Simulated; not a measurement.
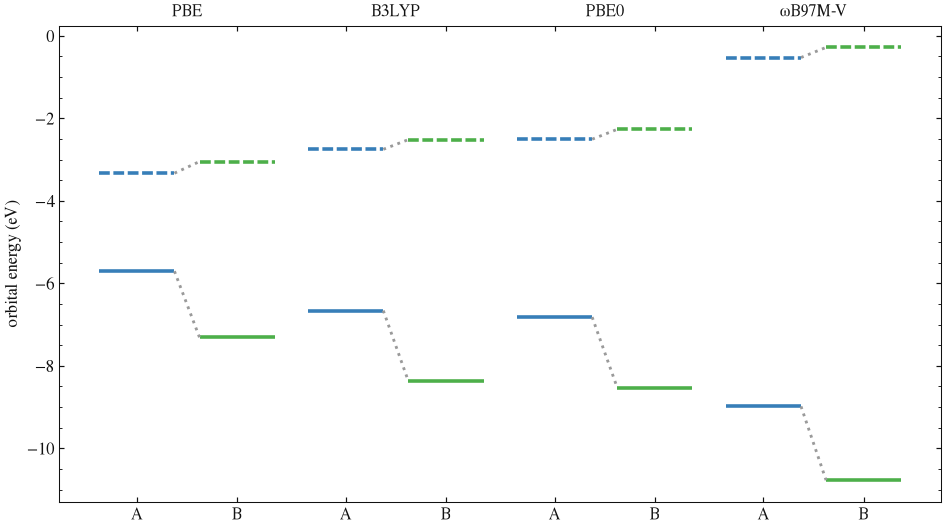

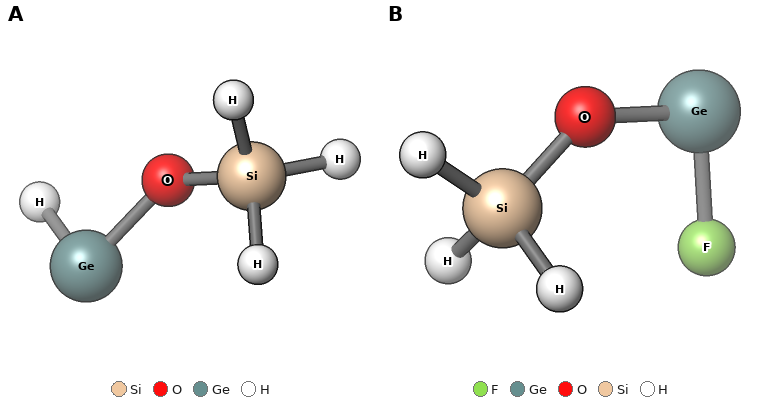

One change: A, GeSiH₄O (SMILES [SiH3][O][GeH]), becomes B, GeSiH₃OF (SMILES [F][Ge][O][SiH3]). H on Ge is replaced by F. HOMO (solid) and LUMO (dashed) computed in def2-TZVPP at PBE0-D4/def2-TZVP geometries, both minima by their frequencies, gas phase.

What does the change do to HOMO and LUMO?

Answer. PBE: the HOMO falls by 1.61 eV, the LUMO rises by 0.28 eV, and the separation goes from 2.38 to 4.26 eV. B3LYP: the HOMO falls by 1.71 eV, the LUMO rises by 0.24 eV, and the separation goes from 3.91 to 5.86 eV. PBE0: the HOMO falls by 1.71 eV, the LUMO rises by 0.24 eV, and the separation goes from 4.31 to 6.26 eV. ωB97M-V: the HOMO falls by 1.79 eV, the LUMO rises by 0.25 eV, and the separation goes from 8.46 to 10.49 eV.

Do the functionals agree on the effect?

Answer. They agree on the direction for both levels; the HOMO shift lies between −1.79 and −1.61 eV and the LUMO shift between 0.24 and 0.28 eV, while the separations themselves differ by up to 6.2 eV between functionals.

Note: one conformer of each flexible molecule.
